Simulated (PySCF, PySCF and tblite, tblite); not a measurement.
# C₅H₁₁N: conformers and averaged spectra, part 2 of 4

PySCF and tblite. Atoms count from 0. Earlier steps stand in the parts before.

### Step 9. Boltzmann average: properties at PBE0/pcSseg-1

The job: settings as JSON, then the geometry in Å.

```
{"job": {"study": "conf", "smiles": "C1CCNCC1", "search": {"seed": 7455, "n_embed": 90, "ff_keep": 14, "window": 4.0, "nmax": 5, "temps": [180, 230, 298.15, 330, 400], "t_ref": 298.15, "order": 0.0005, "geom": true}, "level": {"nmr": {"xc": "PBE0", "basis": "pcSseg-1"}, "sp": {"xc": "PBE0", "basis": "def2-TZVP"}}, "kind": "conf"}, "charge": 0, "multiplicity": 1}
C     -0.057827     1.334604    -0.350690
C     -1.292232     0.598051     0.160100
C     -1.159972    -0.900052    -0.078343
N      0.054674    -1.389892     0.538504
C      1.246991    -0.777471    -0.008201
C      1.212606     0.725496     0.233953
H     -0.021322     1.257042    -1.453017
H     -0.119460     2.409716    -0.115924
H     -1.401136     0.770308     1.244407
H     -2.205285     0.978995    -0.325582
H     -1.186570    -1.086339    -1.178750
H     -2.022136    -1.431966     0.355220
H      0.108037    -2.401896     0.472772
H      1.355992    -0.956271    -1.104770
H      2.132023    -1.220881     0.475898
H      2.109421     1.198626    -0.197913
H      1.239198     0.903961     1.322427
```

What it wrote:

```text
conformer  sym    E(xTB)   E(DFT)   G(298.15 K)  weight  dipole/D
    1     Cs      0.000    0.691    0.972   0.1623    1.131
    2     Cs      1.283    0.000    0.000   0.8377    0.778

mean shielding (ppm) by class
class atoms           180 K      230 K   298.15 K      330 K      400 K
  0 C  0            156.713    156.724    156.737    156.743    156.752
  1 C  1,5          155.516    155.419    155.301    155.253    155.164
  2 C  2,4          135.044    135.054    135.067    135.072    135.081
  3 N  3            208.647    208.765    208.909    208.967    209.075
  4 H  6,7           29.939      29.93     29.918     29.914     29.906
  5 H  8,9,15        29.916     29.925     29.936      29.94     29.949
  6 H  10,11,13      28.626     28.625     28.624     28.623     28.622
  7 H  12            30.906     30.933     30.967     30.981     31.006
```

Wall time 45 s (1 thread of AMD EPYC 9R45, shared host). This counts the runs that the step sums up.

The search (ETKDG and KDG, MMFF94s, GFN2-xTB) embedded 90 structures, kept 5 distinct ones after the force field and 3 after xTB; 2 were carried on (window 4.0 kcal/mol at the search's own energies). Energies: PBE0/def2-TZVP with D3(BJ).

Conformer by conformer (298 K):

| no. | group | mirror pair | ΔE xTB | ΔE DFT | ΔG | weight (%) | μ (D) | A, B, C (GHz) |
| --- | --- | --- | --- | --- | --- | --- | --- | --- |
| 1 | Cs | no | 0.00 | 0.69 | 0.97 | 16.2 | 1.13 | 4.53, 4.43, 2.55 |
| 2 | Cs | no | 1.28 | 0.00 | 0.00 | 83.8 | 0.78 | 4.56, 4.47, 2.56 |

Energies in kcal/mol. ΔG holds xTB vibrations and rotation, symmetry numbers and mirror pairs.

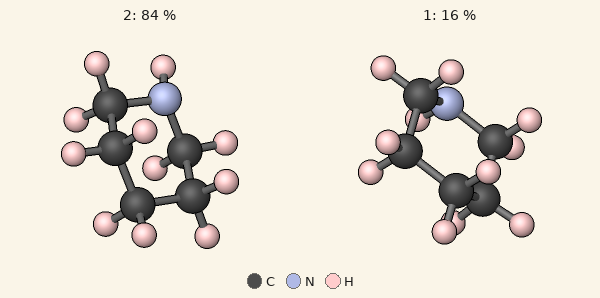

Conformers, most populated first.

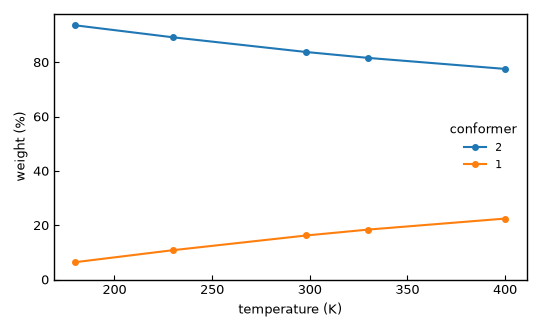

Weights against temperature.

Other ways of weighting, at the same temperature:

| scheme | 2 | 1 | mean μ (D) |
| --- | --- | --- | --- |
| DFT free energy | 84 | 16 | 0.83 |
| DFT energy, symmetry counted | 76 | 24 | 0.86 |
| DFT energy alone | 76 | 24 | 0.86 |
| xTB energy, symmetry counted | 10 | 90 | 1.09 |
| xTB free energy | 16 | 84 | 1.08 |
| lowest conformer only | 100 | 0 | 0.78 |
| equal weights | 50 | 50 | 0.95 |

Shifts against references run at the same level ($^{13}$C TMS 184.4, $^{1}$H TMS 31.27, $^{15}$N NH3 265.7 ppm of shielding), by class of atoms, at 298 K:

| atoms | environment | no. 2 | no. 1 | average |
| --- | --- | --- | --- | --- |
| C2, C4 | sp3 CH2 bonded to N | 49.4 | 49.1 | 49.3 |
| C1, C5 | sp3 CH2 in a ring | 28.8 | 30.9 | 29.1 |
| C0 | sp3 CH2 in a ring | 27.7 | 27.5 | 27.7 |
| H10, H11, H13, H14 | hydrogen on an sp3 CH2 bonded to N | 2.64 | 2.66 | 2.64 |
| H6, H7 | hydrogen on an sp3 CH2 in a ring | 1.31 | 1.52 | 1.35 |
| H8, H9, H15, H16 | hydrogen on an sp3 CH2 in a ring | 1.36 | 1.16 | 1.33 |
| H12 | hydrogen on an amine nitrogen | 0.40 | -0.23 | 0.30 |
| N3 | amine nitrogen | 57.2 | 54.5 | 56.8 |

Effective distances for nuclear Overhauser effects, ⟨r⁻⁶⟩^(−1/6) over all pairs of two classes (Å): H10···H12 2.42; H6···H8 2.58; H8···H10 2.85; H6···H10 3.19; H8···H12 3.52.

### Step 10. Shieldings, conformer 1: PBE0/pcSseg-1 in cyclohexane

The job: settings as JSON, then the geometry in Å.

```
{"job": {"xc": "PBE0", "basis": "pcSseg-1", "solvent": "cyclohexane", "kind": "nmr", "pop": false}, "charge": 0, "multiplicity": 1}
C      0.286651    -1.313668    -0.097056
C     -1.126178    -0.817897     0.198195
C     -1.335377     0.583342    -0.376975
N     -0.333070     1.546438     0.038091
C      1.018017     1.085910    -0.221386
C      1.325999    -0.294226     0.360490
H      0.464518    -2.293493     0.375379
H      0.392319    -1.470925    -1.186493
H     -1.879877    -1.515459    -0.204672
H     -1.282618    -0.784305     1.292416
H     -2.333191     0.970489    -0.113619
H     -1.309586     0.525036    -1.481609
H     -0.440768     1.743831     1.031528
H      1.730225     1.838274     0.154889
H      1.157715     1.051818    -1.318481
H      1.315723    -0.229185     1.464407
H      2.342501    -0.613949     0.074986
```

What it wrote:

```text
coarse grid: 13312 points
cycle   1  E = -251.4949725435  dE =  5.879e-01  |g| = 3.823e-01  |ddm| = 3.479e+00
cycle   2  E = -251.4875156983  dE =  7.457e-03  |g| = 4.376e-01  |ddm| = 7.918e-01
cycle   3  E = -251.5345044170  dE = -4.699e-02  |g| = 4.828e-02  |ddm| = 4.292e-01
cycle   4  E = -251.5349418107  dE = -4.374e-04  |g| = 1.043e-02  |ddm| = 4.660e-02
cycle   5  E = -251.5349561859  dE = -1.438e-05  |g| = 6.881e-03  |ddm| = 1.509e-02
cycle   6  E = -251.5349663728  dE = -1.019e-05  |g| = 5.579e-04  |ddm| = 5.698e-03
cycle   7  E = -251.5349664342  dE = -6.143e-08  |g| = 2.238e-04  |ddm| = 5.641e-04
final grid: 126128 points
cycle   8  E = -251.5699932628  dE = -3.431e-05  |g| = 8.401e-03  |ddm| = 2.538e-02
cycle   9  E = -251.5699836304  dE =  9.632e-06  |g| = 1.060e-02  |ddm| = 1.661e-02
cycle  10  E = -251.5700114908  dE = -2.786e-05  |g| = 3.912e-04  |ddm| = 9.179e-03
cycle  11  E = -251.5700115207  dE = -2.982e-08  |g| = 1.151e-04  |ddm| = 4.020e-04
cycle  12  E = -251.5700115226  dE = -1.952e-09  |g| = 6.271e-05  |ddm| = 1.310e-04
cycle  13  E = -251.5700115234  dE = -7.924e-10  |g| = 4.000e-06  |ddm| = 5.256e-05
converged SCF energy = -251.5700115234

GIAO shielding tensors (ppm)
atom      isotropic    diamagn.    paramagn.     s11        s22        s33       span
  0 C      157.162     246.375     -89.214    151.820    157.630    162.035     10.215
  1 C      153.875     247.870     -93.995    141.552    155.582    164.492     22.940
  2 C      135.526     243.922    -108.396    120.801    131.442    154.335     33.533
  3 N      213.412     320.191    -106.779    187.122    195.024    258.091     70.969
  4 C      135.517     243.927    -108.409    120.795    131.419    154.338     33.543
  5 C      153.875     247.866     -93.992    141.553    155.582    164.489     22.936
  6 H       29.569      29.616      -0.047     24.941     27.326     36.441     11.500
  7 H       29.885      30.458      -0.573     26.551     27.973     35.131      8.580
  8 H       29.964      29.721       0.243     26.004     27.446     36.441     10.437
  9 H       30.193      30.775      -0.582     26.854     28.333     35.393      8.539
 10 H       28.405      28.684      -0.279     23.433     27.265     34.519     11.086
 11 H       28.775      29.435      -0.660     24.180     28.027     34.119      9.939
 12 H       31.309      32.883      -1.574     24.320     29.784     39.823     15.504
 13 H       28.406      28.686      -0.280     23.436     27.263     34.519     11.083
 14 H       28.775      29.437      -0.661     24.183     28.025     34.118      9.936
 15 H       30.193      30.774      -0.582     26.853     28.333     35.392      8.538
 16 H       29.962      29.720       0.242     26.001     27.445     36.441     10.440
```

Run time: 9.6 s. Hardware: 1 thread of AMD EPYC 9R45, shared host; peak memory 0.95 GiB.

This run: HOMO -6.16 eV, LUMO 1.50 eV; dipole 1.28 D.

### Step 11. Single-point energy, conformer 1: PBE0/def2-TZVP in cyclohexane

Changed since step 10:

```diff
@@ -1,2 +1,2 @@
-{"job": {"xc": "PBE0", "basis": "pcSseg-1", "solvent": "cyclohexane", "kind": "nmr", "pop": false}, "charge": 0, "multiplicity": 1}
+{"job": {"xc": "PBE0", "basis": "def2-TZVP", "solvent": "cyclohexane", "kind": "sp"}, "charge": 0, "multiplicity": 1}
 C      0.286651    -1.313668    -0.097056
```

What it wrote:

```text
coarse grid: 13312 points
cycle   1  E = -251.6622688105  dE =  5.754e-01  |g| = 4.056e-01  |ddm| = 2.808e+00
cycle   2  E = -251.6478177875  dE =  1.445e-02  |g| = 4.882e-01  |ddm| = 1.208e+00
cycle   3  E = -251.7059531106  dE = -5.814e-02  |g| = 5.428e-02  |ddm| = 7.496e-01
cycle   4  E = -251.7065176920  dE = -5.646e-04  |g| = 1.589e-02  |ddm| = 6.887e-02
cycle   5  E = -251.7065595748  dE = -4.188e-05  |g| = 8.242e-03  |ddm| = 2.300e-02
cycle   6  E = -251.7065741249  dE = -1.455e-05  |g| = 7.807e-04  |ddm| = 7.436e-03
cycle   7  E = -251.7065742411  dE = -1.163e-07  |g| = 3.411e-04  |ddm| = 8.318e-04
final grid: 126128 points
cycle   8  E = -251.6914847374  dE = -8.239e-05  |g| = 8.324e-03  |ddm| = 9.645e-02
cycle   9  E = -251.6914748696  dE =  9.868e-06  |g| = 1.045e-02  |ddm| = 2.064e-02
cycle  10  E = -251.6915017303  dE = -2.686e-05  |g| = 6.564e-04  |ddm| = 1.237e-02
cycle  11  E = -251.6915018175  dE = -8.718e-08  |g| = 1.864e-04  |ddm| = 7.520e-04
cycle  12  E = -251.6915018227  dE = -5.181e-09  |g| = 1.037e-04  |ddm| = 2.587e-04
cycle  13  E = -251.6915018249  dE = -2.207e-09  |g| = 5.526e-06  |ddm| = 1.092e-04
cycle  14  E = -251.6915018249  dE = -5.571e-12  |g| = 2.007e-06  |ddm| = 1.069e-05
converged SCF energy = -251.6915018249
```

Run time: 10 s. Hardware: 1 thread of AMD EPYC 9R45, shared host; peak memory 0.94 GiB.

In short: HOMO -6.17 eV, LUMO 1.23 eV; dipole 1.27 D.

### Step 12. Shieldings, conformer 2: PBE0/pcSseg-1 in cyclohexane

The job: settings as JSON, then the geometry in Å.

```
{"job": {"xc": "PBE0", "basis": "pcSseg-1", "solvent": "cyclohexane", "kind": "nmr", "pop": false}, "charge": 0, "multiplicity": 1}
C     -0.057827     1.334604    -0.350690
C     -1.292232     0.598051     0.160100
C     -1.159972    -0.900052    -0.078343
N      0.054674    -1.389892     0.538504
C      1.246991    -0.777471    -0.008201
C      1.212606     0.725496     0.233953
H     -0.021322     1.257042    -1.453017
H     -0.119460     2.409716    -0.115924
H     -1.401136     0.770308     1.244407
H     -2.205285     0.978995    -0.325582
H     -1.186570    -1.086339    -1.178750
H     -2.022136    -1.431966     0.355220
H      0.108037    -2.401896     0.472772
H      1.355992    -0.956271    -1.104770
H      2.132023    -1.220881     0.475898
H      2.109421     1.198626    -0.197913
H      1.239198     0.903961     1.322427
```

What it wrote:

```text
coarse grid: 13312 points
cycle   1  E = -251.4948202281  dE =  6.077e-01  |g| = 3.889e-01  |ddm| = 3.505e+00
cycle   2  E = -251.4800715337  dE =  1.475e-02  |g| = 4.770e-01  |ddm| = 8.205e-01
cycle   3  E = -251.5355387027  dE = -5.547e-02  |g| = 4.379e-02  |ddm| = 4.617e-01
cycle   4  E = -251.5358699801  dE = -3.313e-04  |g| = 1.442e-02  |ddm| = 4.309e-02
cycle   5  E = -251.5359049923  dE = -3.501e-05  |g| = 7.135e-03  |ddm| = 1.763e-02
cycle   6  E = -251.5359157034  dE = -1.071e-05  |g| = 5.607e-04  |ddm| = 5.980e-03
cycle   7  E = -251.5359157685  dE = -6.503e-08  |g| = 2.251e-04  |ddm| = 7.106e-04
final grid: 126128 points
cycle   8  E = -251.5708268648  dE = -3.902e-05  |g| = 8.008e-03  |ddm| = 3.032e-02
cycle   9  E = -251.5708172232  dE =  9.642e-06  |g| = 1.031e-02  |ddm| = 1.635e-02
cycle  10  E = -251.5708433740  dE = -2.615e-05  |g| = 5.385e-04  |ddm| = 8.997e-03
cycle  11  E = -251.5708434268  dE = -5.278e-08  |g| = 2.018e-04  |ddm| = 5.991e-04
cycle  12  E = -251.5708434343  dE = -7.500e-09  |g| = 5.787e-05  |ddm| = 1.891e-04
cycle  13  E = -251.5708434350  dE = -7.009e-10  |g| = 3.508e-06  |ddm| = 5.747e-05
converged SCF energy = -251.5708434350

GIAO shielding tensors (ppm)
atom      isotropic    diamagn.    paramagn.     s11        s22        s33       span
  0 C      156.880     246.227     -89.347    151.283    157.348    162.011     10.728
  1 C      155.710     245.777     -90.067    147.983    157.150    161.995     14.012
  2 C      135.239     244.934    -109.695    116.184    135.438    154.095     37.911
  3 N      210.001     318.611    -108.610    189.921    197.058    243.023     53.102
  4 C      135.234     244.943    -109.709    116.186    135.460    154.055     37.870
  5 C      155.698     245.778     -90.080    147.940    157.145    162.008     14.068
  6 H       30.205      30.272      -0.067     26.819     28.156     35.639      8.819
  7 H       29.671      29.218       0.454     25.133     27.328     36.553     11.420
  8 H       29.851      29.655       0.197     26.230     27.706     35.618      9.388
  9 H       29.950      29.162       0.789     25.569     27.525     36.756     11.187
 10 H       28.825      29.824      -0.998     24.197     27.801     34.478     10.281
 11 H       28.403      28.743      -0.339     24.116     26.709     34.385     10.269
 12 H       30.665      31.239      -0.574     21.735     28.941     41.318     19.582
 13 H       28.827      29.827      -1.000     24.202     27.801     34.478     10.276
 14 H       28.403      28.746      -0.342     24.115     26.710     34.385     10.270
 15 H       29.950      29.163       0.787     25.568     27.525     36.756     11.188
 16 H       29.851      29.655       0.196     26.234     27.703     35.615      9.381
```

Run time: 9 s. Hardware: 1 thread of AMD EPYC 9R45, shared host; peak memory 0.97 GiB.

In short: HOMO -6.30 eV, LUMO 1.51 eV; dipole 0.94 D.

### Step 13. Single-point energy, conformer 2: PBE0/def2-TZVP in cyclohexane

Changed since step 12:

```diff
@@ -1,2 +1,2 @@
-{"job": {"xc": "PBE0", "basis": "pcSseg-1", "solvent": "cyclohexane", "kind": "nmr", "pop": false}, "charge": 0, "multiplicity": 1}
+{"job": {"xc": "PBE0", "basis": "def2-TZVP", "solvent": "cyclohexane", "kind": "sp"}, "charge": 0, "multiplicity": 1}
 C     -0.057827     1.334604    -0.350690
```

What it wrote:

```text
coarse grid: 13312 points
cycle   1  E = -251.6623976805  dE =  5.953e-01  |g| = 4.134e-01  |ddm| = 2.812e+00
cycle   2  E = -251.6387239424  dE =  2.367e-02  |g| = 5.323e-01  |ddm| = 1.023e+00
cycle   3  E = -251.7075051849  dE = -6.878e-02  |g| = 5.024e-02  |ddm| = 6.248e-01
cycle   4  E = -251.7079389728  dE = -4.338e-04  |g| = 2.057e-02  |ddm| = 5.583e-02
cycle   5  E = -251.7080172249  dE = -7.825e-05  |g| = 8.277e-03  |ddm| = 2.583e-02
cycle   6  E = -251.7080315819  dE = -1.436e-05  |g| = 7.612e-04  |ddm| = 6.909e-03
cycle   7  E = -251.7080316983  dE = -1.164e-07  |g| = 3.410e-04  |ddm| = 8.365e-04
final grid: 126128 points
cycle   8  E = -251.6924196264  dE = -8.644e-05  |g| = 8.160e-03  |ddm| = 9.310e-02
cycle   9  E = -251.6924091679  dE =  1.046e-05  |g| = 1.047e-02  |ddm| = 1.972e-02
cycle  10  E = -251.6924358330  dE = -2.667e-05  |g| = 8.052e-04  |ddm| = 1.010e-02
cycle  11  E = -251.6924359576  dE = -1.246e-07  |g| = 2.686e-04  |ddm| = 1.018e-03
cycle  12  E = -251.6924359702  dE = -1.259e-08  |g| = 1.014e-04  |ddm| = 3.139e-04
cycle  13  E = -251.6924359724  dE = -2.165e-09  |g| = 5.284e-06  |ddm| = 1.093e-04
cycle  14  E = -251.6924359724  dE = -6.310e-12  |g| = 1.923e-06  |ddm| = 1.464e-05
converged SCF energy = -251.6924359724
```

Run time: 10 s. Hardware: 1 thread of AMD EPYC 9R45, shared host; peak memory 0.96 GiB.

Key values: HOMO -6.32 eV, LUMO 1.22 eV; dipole 0.89 D.

### Step 14. The ensemble: properties at PBE0/pcSseg-1 in cyclohexane

Changed since step 9:

```diff
@@ -1,2 +1,2 @@
-{"job": {"study": "conf", "smiles": "C1CCNCC1", "search": {"seed": 7455, "n_embed": 90, "ff_keep": 14, "window": 4.0, "nmax": 5, "temps": [180, 230, 298.15, 330, 400], "t_ref": 298.15, "order": 0.0005, "geom": true}, "level": {"nmr": {"xc": "PBE0", "basis": "pcSseg-1"}, "sp": {"xc": "PBE0", "basis": "def2-TZVP"}}, "kind": "conf"}, "charge": 0, "multiplicity": 1}
+{"job": {"study": "conf", "smiles": "C1CCNCC1", "search": {"seed": 7455, "n_embed": 90, "ff_keep": 14, "window": 4.0, "nmax": 5, "temps": [180, 230, 298.15, 330, 400], "t_ref": 298.15, "order": 0.0005, "geom": true}, "level": {"nmr": {"xc": "PBE0", "basis": "pcSseg-1", "solvent": "cyclohexane"}, "sp": {"xc": "PBE0", "basis": "def2-TZVP", "solvent": "cyclohexane"}}, "kind": "conf"}, "charge": 0, "multiplicity": 1}
 C     -0.057827     1.334604    -0.350690
```

What it wrote:

```text
conformer  sym    E(xTB)   E(DFT)   G(298.15 K)  weight  dipole/D
    1     Cs      0.000    0.519    0.801   0.2056    1.275
    2     Cs      1.283    0.000    0.000   0.7944    0.893

mean shielding (ppm) by class
class atoms           180 K      230 K   298.15 K      330 K      400 K
  0 C  0            156.908    156.922    156.938    156.944    156.955
  1 C  1,5          155.521    155.429    155.328    155.289     155.22
  2 C  2,4          135.265    135.279    135.295    135.301    135.312
  3 N  3            210.341    210.513    210.702    210.774    210.903
  4 H  6,7           29.917     29.906     29.895      29.89     29.882
  5 H  8,9,15        29.918     29.927     29.937     29.941     29.947
  6 H  10,11,13      28.612     28.611      28.61     28.609     28.608
  7 H  12            30.729     30.761     30.797     30.811     30.835
```

It took 39 s on 1 thread of AMD EPYC 9R45, shared host. This counts the runs that the step sums up.

Against the first level, at 298 K (shifts, ppm; largest changes first):

| atoms | PBE0/pcSseg-1 | PBE0/pcSseg-1 in cyclohexane | change |
| --- | --- | --- | --- |
| N3 | 56.8 | 56.2 | -0.6 |
| C1, C5 | 29.1 | 29.5 | +0.4 |
| C0 | 27.7 | 27.9 | +0.2 |
| C2, C4 | 49.3 | 49.5 | +0.2 |
| H12 | 0.30 | 0.46 | +0.16 |
| H6, H7 | 1.35 | 1.36 | +0.01 |
| H8, H9, H15, H16 | 1.33 | 1.32 | -0.01 |
| H10, H11, H13, H14 | 2.64 | 2.65 | +0.00 |

Weights: from PBE0/def2-TZVP energies 1: 16 %, 2: 84 %; from PBE0/def2-TZVP in cyclohexane energies 1: 21 %, 2: 79 % (with a dispersion term where the level has one and the same thermal terms, so they don't follow from the SCF energies alone). Times: 45 s and 39 s.

### Step 15. Shieldings, conformer 1: PBE0/pcSseg-1 in chloroform

The job: settings as JSON, then the geometry in Å.

```
{"job": {"xc": "PBE0", "basis": "pcSseg-1", "solvent": "chloroform", "kind": "nmr", "pop": false}, "charge": 0, "multiplicity": 1}
C      0.286651    -1.313668    -0.097056
C     -1.126178    -0.817897     0.198195
C     -1.335377     0.583342    -0.376975
N     -0.333070     1.546438     0.038091
C      1.018017     1.085910    -0.221386
C      1.325999    -0.294226     0.360490
H      0.464518    -2.293493     0.375379
H      0.392319    -1.470925    -1.186493
H     -1.879877    -1.515459    -0.204672
H     -1.282618    -0.784305     1.292416
H     -2.333191     0.970489    -0.113619
H     -1.309586     0.525036    -1.481609
H     -0.440768     1.743831     1.031528
H      1.730225     1.838274     0.154889
H      1.157715     1.051818    -1.318481
H      1.315723    -0.229185     1.464407
H      2.342501    -0.613949     0.074986
```

What it wrote:

```text
coarse grid: 13312 points
cycle   1  E = -251.4975224948  dE =  5.855e-01  |g| = 3.785e-01  |ddm| = 3.480e+00
cycle   2  E = -251.4910665439  dE =  6.456e-03  |g| = 4.289e-01  |ddm| = 7.658e-01
cycle   3  E = -251.5362739194  dE = -4.521e-02  |g| = 4.591e-02  |ddm| = 4.120e-01
cycle   4  E = -251.5366680403  dE = -3.941e-04  |g| = 9.973e-03  |ddm| = 4.287e-02
cycle   5  E = -251.5366809300  dE = -1.289e-05  |g| = 6.660e-03  |ddm| = 1.411e-02
cycle   6  E = -251.5366904064  dE = -9.476e-06  |g| = 4.999e-04  |ddm| = 5.333e-03
final grid: 126128 points
cycle   7  E = -251.5717083500  dE = -3.379e-05  |g| = 8.719e-03  |ddm| = 2.551e-02
cycle   8  E = -251.5716985665  dE =  9.784e-06  |g| = 1.087e-02  |ddm| = 1.691e-02
cycle   9  E = -251.5717280686  dE = -2.950e-05  |g| = 3.556e-04  |ddm| = 9.242e-03
cycle  10  E = -251.5717280933  dE = -2.464e-08  |g| = 1.031e-04  |ddm| = 3.486e-04
cycle  11  E = -251.5717280948  dE = -1.533e-09  |g| = 5.839e-05  |ddm| = 1.147e-04
cycle  12  E = -251.5717280955  dE = -6.791e-10  |g| = 5.046e-06  |ddm| = 4.720e-05
converged SCF energy = -251.5717280955

GIAO shielding tensors (ppm)
atom      isotropic    diamagn.    paramagn.     s11        s22        s33       span
  0 C      157.346     246.424     -89.078    152.018    157.864    162.156     10.138
  1 C      154.254     247.825     -93.570    142.184    155.911    164.668     22.485
  2 C      135.735     244.062    -108.327    120.950    131.581    154.674     33.724
  3 N      215.363     320.765    -105.402    188.438    198.301    259.349     70.911
  4 C      135.726     244.067    -108.341    120.943    131.559    154.676     33.733
  5 C      154.254     247.822     -93.568    142.185    155.911    164.666     22.481
  6 H       29.563      29.606      -0.043     24.925     27.311     36.452     11.527
  7 H       29.866      30.449      -0.583     26.530     27.951     35.116      8.586
  8 H       29.959      29.694       0.266     25.970     27.436     36.471     10.501
  9 H       30.140      30.734      -0.594     26.793     28.269     35.358      8.565
 10 H       28.391      28.683      -0.292     23.405     27.251     34.517     11.112
 11 H       28.774      29.483      -0.710     24.159     28.040     34.122      9.964
 12 H       31.145      32.902      -1.757     24.172     29.465     39.797     15.625
 13 H       28.391      28.685      -0.294     23.408     27.250     34.517     11.109
 14 H       28.774      29.485      -0.711     24.162     28.038     34.122      9.960
 15 H       30.140      30.734      -0.594     26.792     28.269     35.357      8.565
 16 H       29.958      29.693       0.265     25.967     27.435     36.471     10.503
```

Run time: 9.9 s. Hardware: 1 thread of AMD EPYC 9R45, shared host; peak memory 0.9 GiB.

In short: HOMO -6.19 eV, LUMO 1.57 eV; dipole 1.40 D.

(Continued in part 3 of 4.)
